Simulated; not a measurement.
# H2O on Nb(110), shortbridge start, 2x2 cell: photoemission fingerprints, part 2 of 5

Wanted: core-level shifts and unfolded surface bands for H2O on Nb(110), shortbridge start, 2x2 cell.

DFT, PBE, plane-wave PAW, default files, scalar-relativistic.

So far: The starting structure; The clean face.

## (2) The clean face (continued)

Share of each shell in the spectrum's area (%), by photon energy:

```
shell  21.2 eV  100 eV  900 eV  1486.7 eV  8047.8 eV
Nb 5s      0.2    31.8     2.7        3.9       17.7
Nb 4p      0.0    39.7    30.4       40.6       67.0
Nb 4d     99.8    28.1    66.7       55.3       15.0
```

The window's lower edge cuts through Nb 4p, so the shares at energies that reach it are artefacts of the cut.

At the Fermi level the DOS is 5.20 states/eV a cell, and on the broadened curves Nb 4d holds 85 % of the total there.

## (3) Relaxation

System of this step: Nb16H2O. The cell holds 19 atoms: 2 H, 1 O and 16 Nb. Cell: a = 6.620 Å, b = 5.733 Å, c = 24.022 Å, α = 90.0°, β = 90.0°, γ = 54.7°. It derives from Nb. How the cell was made: adsorbate; added: H2O; site: shortbridge; coverage 0.25 monolayer; cell: 2x2; on one face. Regions: ad, 3 atoms (2 H and 1 O); L1, 4 atoms (4 Nb); L2, 4 atoms (4 Nb); L3, 4 atoms (4 Nb); rest, 4 atoms (4 Nb). Vacuum lies along c.

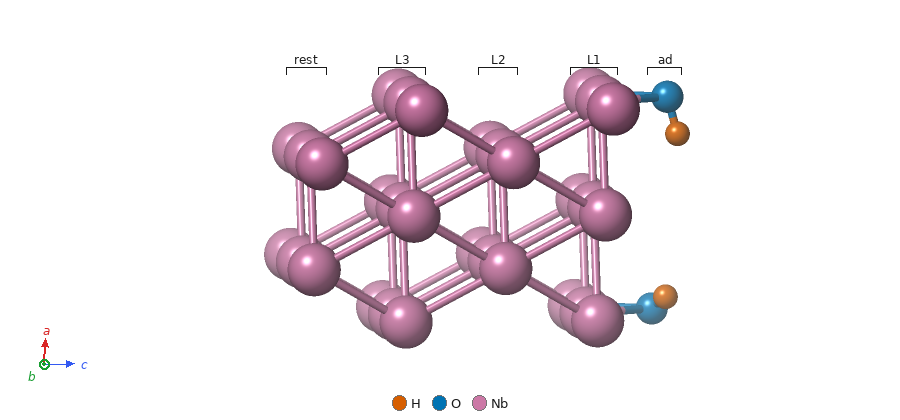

The cell of this step (hydrogen orange, oxygen blue, niobium pink). Some periodic images of atoms are drawn too.

The cut or typed positions aren't at rest, and spectra shift with geometry, so the relaxation comes first. 8 atoms are held to stand for the bulk. A dipole correction cancels the field between unlike faces.

input.yaml reads:

```yaml
crystal:
  lattice:
    - [6.62, 0.0, 0.0]
    - [3.31, 4.6810468915, 0.0]
    - [0.0, 0.0, 24.0215703372]
  atoms:
    - { symbol: H, position: [0.064254643, 0.356813713, 0.687780612] }
    - { symbol: H, position: [0.834420278, 0.356813713, 0.687780612] }
    - { symbol: O, position: [0.00191552, 0.25, 0.677373299] }
    - { symbol: Nb, position: [0.0, 0.0, 0.604522108] }
    - { symbol: Nb, position: [0.5, 0.0, 0.604522108] }
    - { symbol: Nb, position: [0.0, 0.5, 0.604522108] }
    - { symbol: Nb, position: [0.5, 0.5, 0.604522108] }
    - { symbol: Nb, position: [0.75, 0.5, 0.507087868] }
    - { symbol: Nb, position: [0.25, 0.5, 0.507087868] }
    - { symbol: Nb, position: [0.75, 0.0, 0.507087868] }
    - { symbol: Nb, position: [0.25, 0.0, 0.507087868] }
    - { symbol: Nb, position: [0.0, 0.0, 0.409653628] }
    - { symbol: Nb, position: [0.5, 0.0, 0.409653628] }
    - { symbol: Nb, position: [0.0, 0.5, 0.409653628] }
    - { symbol: Nb, position: [0.5, 0.5, 0.409653628] }
    - { symbol: Nb, position: [0.75, 0.5, 0.312219388] }
    - { symbol: Nb, position: [0.25, 0.5, 0.312219388] }
    - { symbol: Nb, position: [0.75, 0.0, 0.312219388] }
    - { symbol: Nb, position: [0.25, 0.0, 0.312219388] }
kpoints:
  mp_grid: { grid: [6, 6, 1] }
scf:
  occupations: { method: fermi_dirac, width: 0.05 }
  n_extra_bands: 15
hamiltonian:
  xc: pbe
  pseudopotentials: { kind: paw }
output:
  forces: true
  write_potential: true
  volumetric_format: []
efield:
  axis: 3
  dipole_correction: true
relax:
  f_tol: 0.03
  max_steps: 45
  constraints: [{ sites: [11, 12, 13, 14, 15, 16, 17, 18] }]
```

The run is started by

```bash
$ dft run input.yaml --threads 8 --pin off --max-ram 20480MiB --backend cpu --events-out ev --progress --plain --runs-dir out
```

Numbers of over 12 decimals in the logs are rounded to 6 here.

Log:

```text
[...]
Crystal: 19 atoms, lattice volume = 744.393 Å³
Basis set: ecut = 420 eV, 14601 PW (Γ), exchange–correlation on 90×80×324 points (8 copies of the dense FFT grid, shifted against one another)
Bands: 123, of which v1, the nominal top of the filled ones, is band 108 counted from 1 (107 counted from 0)
Symmetry: 1 space group operations
[...]
k-points: 20 of 36 (time reversal used)
[...]
SCF iter   1: F=—  HF=-73427.582475 eV  |F-HF|=—  |Δ(HF+E_count)|=         —  Δρ=8.41e-3  dr2=9.99e0  ethr=1.77e-3  p=0.248 e·Å  D=6.03e-2 V/Å  ΔV_dip=-1.45 eV  dr2_dipole=2.64e0  V_vac-E_F(+/−)=3.48/4.93 eV  ⟨swp⟩=9.6  Hψ=11385  notcnv=0  defer=3
[...]
SCF iter   6: F=-73427.297471 eV  HF=-73427.297476 eV  |F-HF|=5.26e-6  |Δ(HF+E_count)|=   1.29e-5  Δρ=2.30e-5  dr2=1.06e-5  ethr=1.04e-8  p=0.165 e·Å  D=4.01e-2 V/Å  ΔV_dip=-0.96 eV  dr2_dipole=8.39e-7  V_vac-E_F(+/−)=3.56/4.52 eV  ⟨swp⟩=14.6  Hψ=26030  notcnv=0
SCF 1 converged in 6 iterations: F = -73427.297471 eV  dr2 = 1.06e-5
[...]
relax step   1: F+E_penalty+E_count = -73427.29747050 eV  Δ(F+E_penalty+E_count) = +0.000e0 eV  max|allowed force component| = 2.729e0 eV/Å  Δτ_max = 0.0000 Å  (6 SCF iters, dr2 threshold 2.25e-5 eV, accepted)
[...]
SCF iter   6: F=-73427.920043 eV  HF=-73427.920043 eV  |F-HF|=3.11e-7  |Δ(HF+E_count)|=   4.04e-5  Δρ=3.18e-5  dr2=1.09e-5  ethr=4.63e-8  p=0.202 e·Å  D=4.90e-2 V/Å  ΔV_dip=-1.18 eV  dr2_dipole=1.83e-7  V_vac-E_F(+/−)=3.36/4.54 eV  ⟨swp⟩=12.8  Hψ=24753  notcnv=0
SCF 2 converged in 6 iterations: F = -73427.920043 eV  dr2 = 1.09e-5
relax step   2: F+E_penalty+E_count = -73427.92004254 eV  Δ(F+E_penalty+E_count) = -6.226e-1 eV  max|allowed force component| = 4.713e-1 eV/Å  Δτ_max = 0.1949 Å  (6 SCF iters, dr2 threshold 1.00e-4 eV, accepted)
[...]
SCF iter   6: F=-73428.068640 eV  HF=-73428.068641 eV  |F-HF|=1.14e-6  |Δ(HF+E_count)|=   1.80e-7  Δρ=1.74e-5  dr2=3.41e-6  ethr=6.43e-9  p=0.202 e·Å  D=4.92e-2 V/Å  ΔV_dip=-1.18 eV  dr2_dipole=3.47e-8  V_vac-E_F(+/−)=3.36/4.54 eV  ⟨swp⟩=14.4  Hψ=25541  notcnv=0
SCF 3 converged in 6 iterations: F = -73428.068640 eV  dr2 = 3.41e-6
relax step   3: F+E_penalty+E_count = -73428.06863953 eV  Δ(F+E_penalty+E_count) = -1.486e-1 eV  max|allowed force component| = 8.010e-1 eV/Å  Δτ_max = 0.1979 Å  (6 SCF iters, dr2 threshold 1.39e-5 eV, accepted)
[... from here on, the SCF cycles and remarks between the steps are left out ...]
relax step   4: F+E_penalty+E_count = -73428.14762914 eV  Δ(F+E_penalty+E_count) = -7.899e-2 eV  max|allowed force component| = 4.565e-1 eV/Å  Δτ_max = 0.2000 Å  (5 SCF iters, dr2 threshold 4.01e-5 eV, accepted)
relax step   5: F+E_penalty+E_count = -73428.18276153 eV  Δ(F+E_penalty+E_count) = -3.513e-2 eV  max|allowed force component| = 3.066e-1 eV/Å  Δτ_max = 0.2000 Å  (5 SCF iters, dr2 threshold 6.77e-5 eV, accepted)
relax step   6: F+E_penalty+E_count = -73428.20726057 eV  Δ(F+E_penalty+E_count) = -2.450e-2 eV  max|allowed force component| = 1.769e-1 eV/Å  Δτ_max = 0.2000 Å  (5 SCF iters, dr2 threshold 3.05e-5 eV, accepted)
relax step   7: F+E_penalty+E_count = -73428.21143478 eV  Δ(F+E_penalty+E_count) = -4.174e-3 eV  max|allowed force component| = 1.684e-1 eV/Å  Δτ_max = 0.1573 Å  (5 SCF iters, dr2 threshold 1.04e-5 eV, accepted)
relax step   8: F+E_penalty+E_count = -73428.21607001 eV  Δ(F+E_penalty+E_count) = -4.635e-3 eV  max|allowed force component| = 4.272e-2 eV/Å  Δτ_max = 0.1053 Å  (5 SCF iters, dr2 threshold 9.44e-6 eV, accepted)
relax step   9: F+E_penalty+E_count = -73428.21672982 eV  Δ(F+E_penalty+E_count) = -6.598e-4 eV  max|allowed force component| = 4.590e-2 eV/Å  Δτ_max = 0.0715 Å  (7 SCF iters, accepted)
relax step  10: F+E_penalty+E_count = -73428.21764093 eV  Δ(F+E_penalty+E_count) = -9.111e-4 eV  max|allowed force component| = 4.957e-2 eV/Å  Δτ_max = 0.0338 Å  (6 SCF iters, accepted)
relax step  11: F+E_penalty+E_count = -73428.21782202 eV  Δ(F+E_penalty+E_count) = -1.811e-4 eV  max|allowed force component| = 5.853e-3 eV/Å  Δτ_max = 0.0193 Å  (4 SCF iters, dr2 threshold 2.46e-6 eV, accepted)
[...]
SCF iter   3: F=-73428.217822 eV  HF=-73428.217822 eV  |F-HF|=1.18e-8  |Δ(HF+E_count)|=   1.86e-7  Δρ=1.68e-6  dr2=4.48e-8  ethr=4.63e-11  p=0.290 e·Å  D=7.06e-2 V/Å  ΔV_dip=-1.69 eV  dr2_dipole=5.37e-11  V_vac-E_F(+/−)=2.84/4.54 eV  ⟨swp⟩=10.4  Hψ=21307  notcnv=0
SCF 12 converged in 3 iterations: F = -73428.217822 eV  dr2 = 4.48e-8
relax step  12: F+E_penalty+E_count = -73428.21782246 eV  Δ(F+E_penalty+E_count) = -4.359e-7 eV  max|allowed force component| = 6.018e-3 eV/Å  Δτ_max = 0.0000 Å  (3 SCF iters, accepted)
NSCF: frozen V_eff on 20 k-points
[...]
SCF converged after 3 iterations
Free energy (F): -73428.217822 eV
[...]
Internal energy: -73428.052178 eV  (E = F + TS)
E sigma→0 (E₀):  -73428.135000 eV
Entropy (-TS):   -0.165645 eV (-8.718 meV/atom)
Fermi energy:    4.990075 eV
Dipole field:    D = 0.070554 V/Å  (p = 0.290245 e·Å, saw-weighted, corrected)
Work function:   Φ+ = 2.8448 eV   Φ− = 4.5395 eV
[...]
--- Forces (eV/Å), atoms counted from 1 ---
  atom   1  H      0.00073715     0.00102247    -0.00195758
  atom   2  H      0.00123666    -0.00432279    -0.00160107
  atom   3  O     -0.00066263     0.00033592     0.00162973
  atom   4  Nb     0.00284497     0.00552942     0.00155446
  atom   5  Nb     0.00138685     0.00212027    -0.00052997
  atom   6  Nb     0.00077218    -0.00601775     0.00238675
  atom   7  Nb     0.00040299    -0.00379800    -0.00068267
  atom   8  Nb    -0.00209980    -0.00009694    -0.00221085
  atom   9  Nb    -0.00224508     0.00009697     0.00071159
  atom  10  Nb    -0.00230877     0.00177856    -0.00019786
  atom  11  Nb    -0.00112179     0.00096828     0.00081501
  atom  12  Nb    -0.00854314     0.03209167    -0.38607153
  atom  13  Nb    -0.03924261    -0.03315547    -0.45403074
  atom  14  Nb     0.00822077    -0.03059042    -0.38562090
  atom  15  Nb     0.04132162     0.03426377    -0.45318415
  atom  16  Nb    -0.02098160    -0.00112727     0.40383645
  atom  17  Nb    -0.01233292     0.04008603     0.43532137
  atom  18  Nb     0.01202775    -0.04009289     0.43568578
  atom  19  Nb     0.02052227     0.00105823     0.40412164
  max |Σ_I F_I| component: 1.50e-4 eV/Å
--- Band table (eV; the first three rows and the last of 20) ---
  k-point 0: bands = [... 104 lower, 5.1563, 5.1764, 5.2167, 5.2721, 5.5486, 5.5984, 6.3834, 6.4883, ... 11 higher]
  k-point 1: bands = [... 104 lower, 5.1135, 5.1496, 5.1971, 5.3300, 5.3602, 5.4591, 5.8081, 5.8825, ... 11 higher]
  k-point 2: bands = [... 104 lower, 4.8303, 4.9373, 5.0678, 5.0994, 5.1418, 5.2030, 5.2580, 5.3900, ... 11 higher]
  k-point 19: bands = [... 104 lower, 4.5690, 4.6254, 4.6752, 4.6790, 4.7166, 4.7454, 5.1848, 5.2154, ... 11 higher]
--- Relaxed structure (12 steps of the walk, 12 accepted, 0 SCFs on fresh bases) ---
  F+E_penalty+E_count = -73428.21782246 eV   max|allowed force component| = 6.018e-3 eV/Å
  atoms:
    - { symbol: H, position: [0.145688, 0.135550, 0.708341] }
    - { symbol: H, position: [0.847461, 0.373390, 0.707440] }
    - { symbol: O, position: [-0.00225117, 0.251893, 0.684878] }
    - { symbol: Nb, position: [0.00130477, -0.00908018, 0.603199] }
    - { symbol: Nb, position: [0.513296, -0.013600, 0.599313] }
    - { symbol: Nb, position: [-0.0019471, 0.509339, 0.603158] }
    - { symbol: Nb, position: [0.485727, 0.514059, 0.599299] }
    - { symbol: Nb, position: [0.750128, 0.499999, 0.507540] }
    - { symbol: Nb, position: [0.247918, 0.503632, 0.507054] }
    - { symbol: Nb, position: [0.751910, -0.00346787, 0.507081] }
    - { symbol: Nb, position: [0.249659, 0.000175901, 0.507520] }
    - { symbol: Nb, position: [0.0, 0.0, 0.409654] }
    - { symbol: Nb, position: [0.5, 0.0, 0.409654] }
    - { symbol: Nb, position: [-5.551115123125783e-17, 0.500000, 0.409654] }
    - { symbol: Nb, position: [0.500000, 0.500000, 0.409654] }
    - { symbol: Nb, position: [0.75, 0.500000, 0.312219388] }
    - { symbol: Nb, position: [0.250000, 0.500000, 0.312219388] }
    - { symbol: Nb, position: [0.750000, 0.0, 0.312219388] }
    - { symbol: Nb, position: [0.25, 0.0, 0.312219388] }
```

Elapsed: 6.1 min, on 8 threads of Arm Neoverse V1, shared host; peak memory 3.8 GiB; 47 min of CPU time.

Step by step:

```
step  energy less that of the first step (eV)  largest force component (eV/Å)
   1                                   0.0000                          2.7294
   2                                  -0.6226                          0.4713
   3                                  -0.7712                          0.8010
   4                                  -0.8502                          0.4565
   5                                  -0.8853                          0.3066
   6                                  -0.9098                          0.1769
   7                                  -0.9140                          0.1684
   8                                  -0.9186                          0.0427
   9                                  -0.9193                          0.0459
  10                                  -0.9202                          0.0496
  11                                  -0.9204                          0.0059
  12                                  -0.9204                          0.0060
```

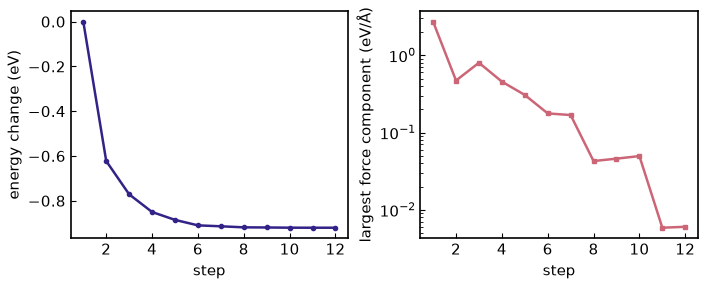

Energy and largest force along the relaxation.

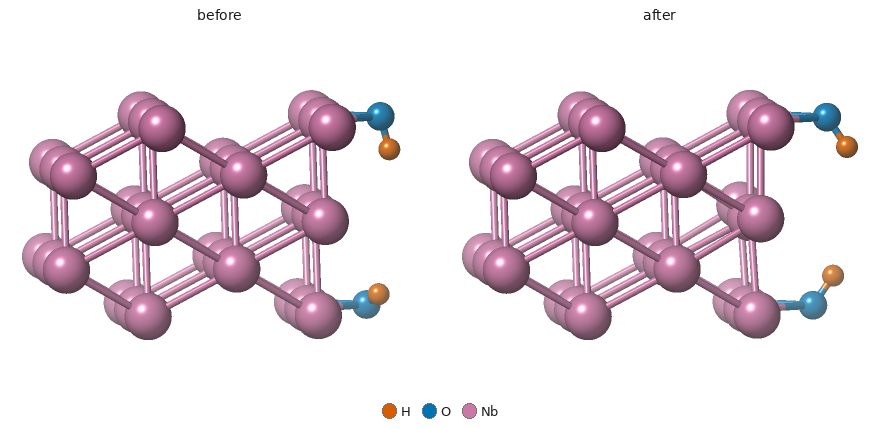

Before and after, at one scale.

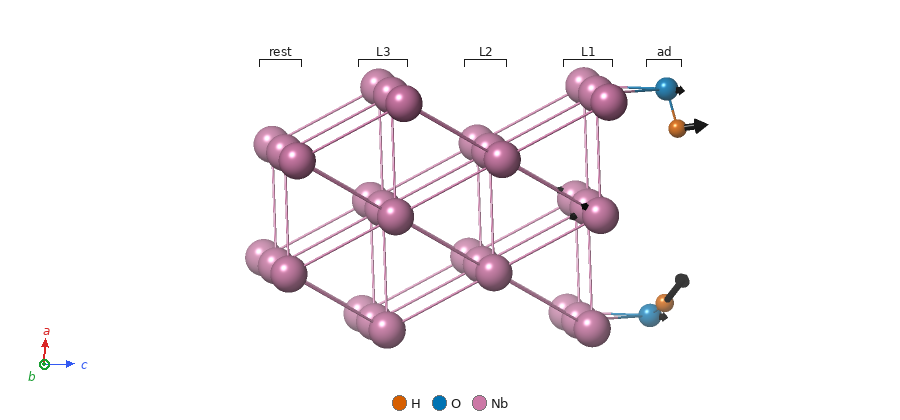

Displacements in the relaxation, exaggerated; the longest in the cell stands for 1.16 Å. Some periodic images of atoms are drawn too.

The atoms that moved most (Å):

```
atom      dx      dy      dz  length
  H1  -0.193  -1.036   0.494   1.164
  H2   0.141   0.078   0.472   0.499
  O3  -0.021   0.009   0.180   0.182
 Nb7  -0.048   0.066  -0.125   0.150
 Nb5   0.043  -0.064  -0.125   0.147
 Nb6   0.018   0.044  -0.033   0.058
 Nb4  -0.021  -0.043  -0.032   0.057
 Nb9  -0.002   0.017  -0.001   0.017
```

The relaxed structure:

```cif
data_structure
_symmetry_space_group_name_H-M 'P 1'
_symmetry_Int_Tables_number 1
_cell_length_a 6.6200
_cell_length_b 5.7331
_cell_length_c 24.0216
_cell_angle_alpha 90.000
_cell_angle_beta 90.000
_cell_angle_gamma 54.736
_cell_volume 744.39
loop_
_atom_site_label
_atom_site_type_symbol
_atom_site_fract_x
_atom_site_fract_y
_atom_site_fract_z
_atom_site_occupancy
H1 H 0.14569 0.13555 0.70834 1
H2 H 0.84746 0.37339 0.70744 1
O3 O 0.99775 0.25189 0.68488 1
Nb4 Nb 0.00130 0.99092 0.60320 1
Nb5 Nb 0.51330 0.98640 0.59931 1
Nb6 Nb 0.99805 0.50934 0.60316 1
Nb7 Nb 0.48573 0.51406 0.59930 1
Nb8 Nb 0.75013 0.50000 0.50754 1
Nb9 Nb 0.24792 0.50363 0.50705 1
Nb10 Nb 0.75191 0.99653 0.50708 1
Nb11 Nb 0.24966 0.00018 0.50752 1
Nb12 Nb 0.00000 0.00000 0.40965 1
Nb13 Nb 0.50000 0.00000 0.40965 1
Nb14 Nb 0.00000 0.50000 0.40965 1
Nb15 Nb 0.50000 0.50000 0.40965 1
Nb16 Nb 0.75000 0.50000 0.31222 1
Nb17 Nb 0.25000 0.50000 0.31222 1
Nb18 Nb 0.75000 0.00000 0.31222 1
Nb19 Nb 0.25000 0.00000 0.31222 1
```

Numbers from this step:

* free energy: -73428.2178 eV
* energy at zero smearing: -73428.1350 eV
* smearing term TS: 0.1656 eV
* Fermi energy: 4.990 eV
* symmetry operations: 1
* work function, upper face: 2.845 eV
* work function, lower face: 4.539 eV

The relaxation ends 48 meV an atom lower, with a largest force component of 0.0060 eV/Å on the free atoms. Between step 2 and this run (19 atoms) the value for the work function, upper face moves from 4.48 eV to 2.84 eV (-36 %).

(Part 2 of 5 ends here.)

[Logs are printed without paths, hosts, clocks, repeated set-up lines and the standing remarks that a program may print on its own settings, such as how far it seeks lower states.]

[Hosts, paths, dates, database ids (printed as entryN), source tags and the programs' standing remarks are cut or masked in the printed files.]

[Maps of the electrostatic potential energy from the program leave out the sawtooth potential of an applied field or a dipole correction, so their vacuum need not be flat; work functions include it.]
